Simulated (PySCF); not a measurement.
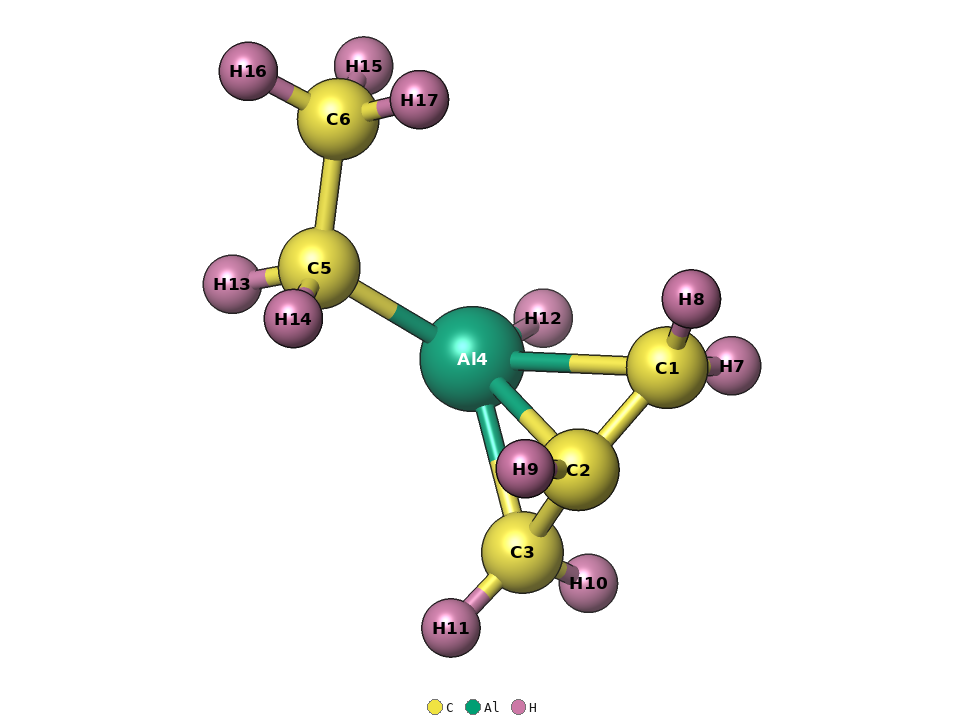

Computed geometry: PBE0-D3(BJ)/def2-SVP optimisation. No frequency run is at hand to confirm it as a minimum. Electric field gradients from the ground-state density, B3LYP/pcJ-1 (PySCF 2.14.0), non-relativistic apart from any core potentials.

Give the largest field-gradient component, the quadrupole coupling constant and the asymmetry for 27Al at Al4 (Q = 146.6 mb), 2H at H7 (Q = 2.86 mb), 2H at H8 (Q = 2.86 mb), 2H at H9 (Q = 2.86 mb), 2H at H10 (Q = 2.86 mb).

```json
{"atom": "Al4", "V_zz (a.u.)": "0.784", "e²qQ/h (MHz)": "27.0", "η": "0.90"}
{"atom": "H7", "V_zz (a.u.)": "0.291", "e²qQ/h (MHz)": "0.196", "η": "0.10"}
{"atom": "H8", "V_zz (a.u.)": "0.300", "e²qQ/h (MHz)": "0.202", "η": "0.09"}
{"atom": "H9", "V_zz (a.u.)": "0.278", "e²qQ/h (MHz)": "0.187", "η": "0.02"}
{"atom": "H10", "V_zz (a.u.)": "0.292", "e²qQ/h (MHz)": "0.197", "η": "0.12"}
```

Timing: the B3LYP/pcJ-1 indirect spin-spin coupling run behind this (17 atoms in its input) needed 2.3 min on one thread of Intel Xeon at 2.5 GHz, with a peak memory of 1.1 GiB. The host was shared with other jobs, which can slow a run.
